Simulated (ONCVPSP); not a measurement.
**Pseudopotential generation, with input and output: Tc**

Technetium (Tc, Z = 43), core [Kr], reference valence 4d5 5s2, valence charge 7. Level asked for: ONCV potential, PBE, scalar-relativistic, made with ONCVPSP 4.0.1.

**The input**
```
# ATOM AND REFERENCE CONFIGURATION
# atsym  z   nc   nv     iexc    psfile
  Tc 43.00    8    2        4      upf
#
#   n    l    f
    1    0    2.00
    2    0    2.00
    2    1    6.00
    3    0    2.00
    3    1    6.00
    3    2   10.00
    4    0    2.00
    4    1    6.00
    4    2    5.00
    5    0    2.00
#
# PSEUDOPOTENTIAL AND OPTIMIZATION
# lmax
    2
#
#   l,   rc,      ep,       ncon, nbas, qcut
    0    2.80    0.00    4    7    2.90
    1    2.90    0.07    3    8    3.00
    2    2.05    0.00    4    9    9.10
#
# LOCAL POTENTIAL
# lloc, lpopt,  rc(5),   dvloc0
    4    3    1.80    0.00
#
# VANDERBILT-KLEINMAN-BYLANDER PROJECTORs
# l, nproj, debl
    0    1    1.90
    1    3    3.50
    2    1    1.40
#
# MODEL CORE CHARGE
# icmod, fcfact, rcfact
    0    0.00    0.00
#
# LOG DERIVATIVE ANALYSIS
# epsh1, epsh2, depsh
   -2.00    5.00    0.02
#
# OUTPUT GRID
# rlmax, drl
    6.00    0.01
#
# TEST CONFIGURATIONS
# ncnf
    4
# nvcnf
#   n    l    f
    2
    4    2    5.00
    5    0    1.00
#
    2
    4    2    5.00
    5    0    0.00
#
    2
    4    2    4.00
    5    0    0.00
#
    3
    4    2    5.00
    5    0    1.00
    5    1    1.00
#
```

Launched with:
```bash
oncvpsp.x < Tc.dat > Tc.out
```

**Log (extracts)**
```
ONCVPSP  (Optimized Norm-Conservinng Vanderbilt PSeudopotential)
scalar-relativistic version 4.0.1

#   n    l    f        energy (Ha)
    1    0    2.00    -7.6691233E+02
    2    0    2.00    -1.0941704E+02
    2    1    6.00    -9.7925166E+01
    3    0    2.00    -1.9059584E+01
    3    1    6.00    -1.5287085E+01
    3    2   10.00    -9.1830968E+00
    4    0    2.00    -2.6966468E+00
    4    1    6.00    -1.6663199E+00
    4    2    5.00    -2.4482824E-01
    5    0    2.00    -1.8533585E-01

Reference configufation results
  iterations    26
  all-electron total energy (Ha)   -4.28559224D+03

Begin loop to  construct optimized pseudo wave functions
and semi-local pseudopoentials for all angular momenta

Calculating optimized projector #   1

 for l=   0

    Fraction of norm inside rc  0.383563
    Optimizing pswf for qcut=   2.89 a_B^-1,  ecut=   4.19 Ha
    Residual kinetic energy error=  1.11D-04 Ha
 ERROR pspot:  first pseudo wave function has node,          program will stop
 ERROR pspot: try changing psp parameters for this l
```

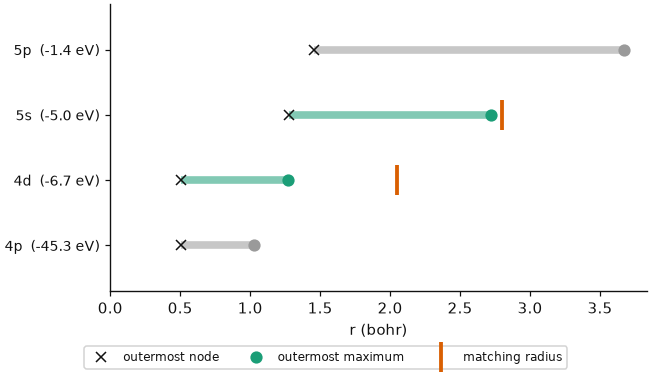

*Outer shells of the all-electron reference atom: each bar runs from the outermost node (or the nucleus) to the outermost maximum of u(r); the tick is the radius chosen for the pseudo-wave. Shells without a tick have no pseudo-wave of their own. Levels, nodes and maxima are from ld1.x, scalar-relativistic.*

- Radii against the shells: 4d: 2.05 bohr, outside the maximum; 5s: 2.80 bohr, outside the maximum.

**Outcome**

- outcome: ended with an error
- hardware: 1 CPU thread, shared host

**What went wrong**

The generator stopped with the message “ERROR pspot: first pseudo wave function has node, program will stop”. In words: the optimised pseudo-wave of the first projector has a node, so the radial equation cannot be inverted for a potential. It was at work on the s channel when it stopped.

The ONCVPSP run behind this lasted 0.35 s of wall time on one thread (processor not recorded).
